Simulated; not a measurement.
# Geometry relaxation of ZrO2 (charge +1)

- system: ZrO2, charge +1, multiplicity 2
- method: revPBE0/def2-mTZVP, UKS

The geometry was optimised with revPBE0/def2-mTZVP. Figures and captions count atoms from 1; the log counts them from 0 in places.

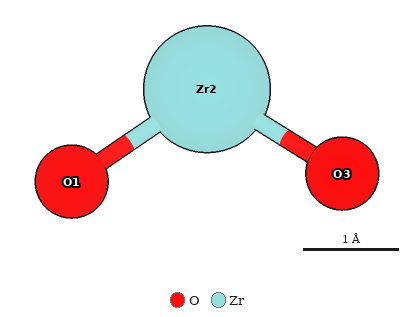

Fig. 1: The structure as given in the input (ball-and-stick view, seen at a tilt; atoms are numbered from 1 in the order of the input). Sticks mark near contacts.

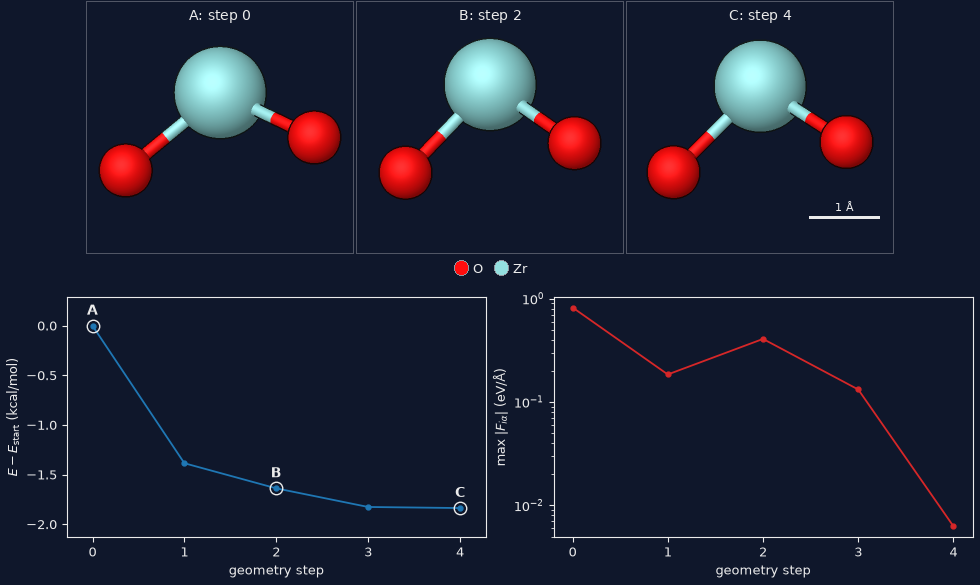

Fig. 2: Frames of the relaxation (ball-and-stick view, seen at a tilt) above the curves, on which the letters mark them (the first geometry is step 0 here and step 1 in the log).

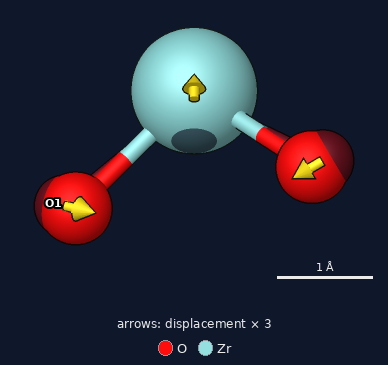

Fig. 3: Start (faint) and end (solid) with the displacements as yellow arrows, magnified 3 times (ball-and-stick view, seen at a tilt). The two geometries are laid on each other by the best rigid fit. The largest moves after the best rigid fit, 0.13 Å, are those of O1 and O3. By element the largest moves are O 0.13 Å, Zr 0.11 Å. Among the contacts that change: O1–Zr2 1.773 → 1.787 Å. Among the angles that change: O1–Zr2–O3 107.2° → 94.1°. The energy falls by 1.84 kcal/mol in 4 geometry steps. The largest force component goes from 0.82 to 0.0063 eV/Å. (Atoms are counted from 1 in the order of the input.)

These pictures come from the run below.

Input:
```yaml
crystal:
  periodic: [false, false, false]
  atoms:
    - {symbol: O, position_ang: [0.670174, 1.256459, 0.343677]}
    - {symbol: Zr, position_ang: [0.372398, -0.491244, 0.350623]}
    - {symbol: O, position_ang: [-0.973230, -0.797365, -0.762361]}
basis:
  gaussian:
    orbitals: def2-mTZVP
total_charge: 1
magnetization:
  spin_polarized: true
  initial_magnetization: 1
hamiltonian:
  xc: {name: revPBE0}
relax: {}
```

Launched with:
```bash
dft run job.yaml --threads 1 --pin off --max-ram 2610MiB --events-out events.jsonl --progress --plain --runs-dir runs
```

Log:
```
The last accepted step is kept in runs//last_step.txt (removed where the run ends without a failure and the disk answers)
Functional definition: revPBE0
  name "revPBE0"
  parameter a = 0.25
  parameter kappa = 1.245
  parameter beta = 0.06672455060314922
  exchange = (1 - a)*pbe_x(kappa = kappa, mu = beta*pi^2/3) + a*exact_x
  correlation = pbe_c(beta = beta)
688 factors; their error is unknown
mean field evaluation 1: about -5337.9008 eV, gradient 8.7e1 eV
mean field evaluation 2: about -4981.1549 eV, gradient 2.4e2 eV
mean field evaluation 4: about -5365.6679 eV, gradient 7.6e0 eV
mean field evaluation 8: about -5365.9409 eV, gradient 3.5e-1 eV
mean field evaluation 16: about -5365.9745 eV, gradient 7.3e-4 eV
mean field evaluation 32: about -5365.8461 eV, gradient 1.8e0 eV
mean field -5365.97452086 eV, -197.1959264533 hartree, gradient 3.7e-5 eV, S^2 0.804286; 3 other end points of the search recorded, 0 dependent functions left out
the calculation of the forces begins
reference -5365.97458062 eV, -197.1959286494 hartree; 14, 13 occupied and 67, 68 virtual orbitals, 688 factors
relax step   1: F+E_penalty+E_count = -5365.97452086 eV  Δ(F+E_penalty+E_count) = +0.000e0 eV  max|allowed force component| = 8.197e-1 eV/Å  Δτ_max = 0.0000 Å  (76 SCF iters, accepted)
these checks for a lower state are left out or cut short: starts, cluster_reference, orbital_swaps, neighbouring_geometries, increment
688 factors; their error is unknown
mean field -5366.03456296 eV, -197.1981329598 hartree, gradient 2.5e-5 eV, S^2 0.809141; 0 other end points of the search recorded, 0 dependent functions left out
the calculation of the forces begins
reference -5366.03462068 eV, -197.1981350811 hartree; 14, 13 occupied and 67, 68 virtual orbitals, 688 factors
relax step   2: F+E_penalty+E_count = -5366.03456296 eV  Δ(F+E_penalty+E_count) = -6.004e-2 eV  max|allowed force component| = 1.846e-1 eV/Å  Δτ_max = 0.0589 Å  (48 SCF iters, accepted)
these checks for a lower state are left out or cut short: starts, cluster_reference, orbital_swaps, neighbouring_geometries, increment
688 factors; their error is unknown
mean field -5366.04553881 eV, -197.1985363150 hartree, gradient 1.1e-5 eV, S^2 0.810261; 0 other end points of the search recorded, 0 dependent functions left out
the calculation of the forces begins
reference -5366.04559437 eV, -197.1985383566 hartree; 14, 13 occupied and 67, 68 virtual orbitals, 688 factors
relax step   3: F+E_penalty+E_count = -5366.04553881 eV  Δ(F+E_penalty+E_count) = -1.098e-2 eV  max|allowed force component| = 4.072e-1 eV/Å  Δτ_max = 0.1064 Å  (46 SCF iters, accepted)
these checks for a lower state are left out or cut short: starts, cluster_reference, orbital_swaps, neighbouring_geometries, increment
688 factors; their error is unknown
mean field -5366.05366953 eV, -197.1988351135 hartree, gradient 2.5e-5 eV, S^2 0.807610; 0 other end points of the search recorded, 0 dependent functions left out
the calculation of the forces begins
reference -5366.05372577 eV, -197.1988371802 hartree; 14, 13 occupied and 67, 68 virtual orbitals, 688 factors
relax step   4: F+E_penalty+E_count = -5366.05366953 eV  Δ(F+E_penalty+E_count) = -8.131e-3 eV  max|allowed force component| = 1.321e-1 eV/Å  Δτ_max = 0.0297 Å  (42 SCF iters, accepted)
these checks for a lower state are left out or cut short: starts, cluster_reference, orbital_swaps, neighbouring_geometries, increment
688 factors; their error is unknown
mean field evaluation 64: about -5366.0541 eV, gradient 5.9e-2 eV
mean field -5366.05413951 eV, -197.1988523850 hartree, gradient 6.5e-5 eV, S^2 0.808548; 0 other end points of the search recorded, 0 dependent functions left out
the calculation of the forces begins
reference -5366.05419576 eV, -197.1988544518 hartree; 14, 13 occupied and 67, 68 virtual orbitals, 688 factors
relax step   5: F+E_penalty+E_count = -5366.05413951 eV  Δ(F+E_penalty+E_count) = -4.700e-4 eV  max|allowed force component| = 6.281e-3 eV/Å  Δτ_max = 0.0046 Å  (42 SCF iters, accepted)
688 factors; their error is unknown
mean field -5366.05413951 eV, -197.1988523850 hartree, gradient 6.5e-5 eV, S^2 0.808548; 3 other end points of the search recorded, 0 dependent functions left out
the calculation of the forces begins
reference -5366.05419576 eV, -197.1988544518 hartree; 14, 13 occupied and 67, 68 virtual orbitals, 688 factors
Total energy: -5366.05419576 eV, -197.1988544518 hartree
Atom 0 at     0.574779     1.209001     0.268658 Å, force     0.002160     0.006281     0.000914 eV/Å
Atom 1 at     0.427057    -0.566449     0.409043 Å, force     0.002565    -0.003767     0.002777 eV/Å
Atom 2 at    -0.932494    -0.674702    -0.745761 Å, force    -0.004725    -0.002515    -0.003691 eV/Å
Dipole moment:     0.696814    -0.958604     0.744740 e Å
```

Trajectory as extended XYZ (Å, eV, eV/Å), 5 frames, from step=1 to step=5:
```
3
Properties=species:S:1:pos:R:3:forces:R:3 step=1 energy=-5365.97452
O     0.6702    1.2565    0.3437   -0.1496   0.5952  -0.2186
Zr    0.3724   -0.4912    0.3506    0.5958  -0.8197   0.6368
O    -0.9732   -0.7974   -0.7624   -0.4461   0.2245  -0.4182
3
Properties=species:S:1:pos:R:3:forces:R:3 step=2 energy=-5366.03456
O     0.6266    1.2404    0.3085   -0.1413  -0.0089  -0.1203
Zr    0.4017   -0.5316    0.3819    0.1276  -0.1757   0.1364
O    -0.9589   -0.7410   -0.7585    0.0137   0.1846  -0.0161
3
Properties=species:S:1:pos:R:3:forces:R:3 step=3 energy=-5366.04554
O     0.5499    1.1967    0.2491    0.0754  -0.2943   0.1093
Zr    0.4413   -0.5861    0.4243   -0.2961   0.4072  -0.3165
O    -0.9219   -0.6428   -0.7415    0.2207  -0.1129   0.2071
3
Properties=species:S:1:pos:R:3:forces:R:3 step=4 energy=-5366.05367
O     0.5720    1.2058    0.2668    0.0180   0.1321  -0.0044
Zr    0.4272   -0.5666    0.4092    0.0833  -0.1148   0.0891
O    -0.9299   -0.6713   -0.7440   -0.1013  -0.0172  -0.0847
3
Properties=species:S:1:pos:R:3:forces:R:3 step=5 energy=-5366.05414
O     0.5748    1.2090    0.2687    0.0022   0.0063   0.0009
Zr    0.4271   -0.5664    0.4090    0.0026  -0.0038   0.0028
O    -0.9325   -0.6747   -0.7458   -0.0047  -0.0025  -0.0037
```

Results in brief:

```json
{"quantity": "outcome", "value": "converged"}
{"quantity": "total energy", "value": "−197.198854 hartree"}
{"quantity": "basis functions", "value": "81"}
{"quantity": "largest force", "value": "0.007 eV/Å"}
{"quantity": "⟨S²⟩", "value": "0.809"}
{"quantity": "SCF solution under orbital rotations", "value": "stable"}
{"quantity": "hardware", "value": "1 thread of Arm Neoverse V1, 24 GiB of memory available, shared host"}
{"quantity": "wall time", "value": "26 s"}
{"quantity": "peak memory", "value": "0.17 GiB"}
```
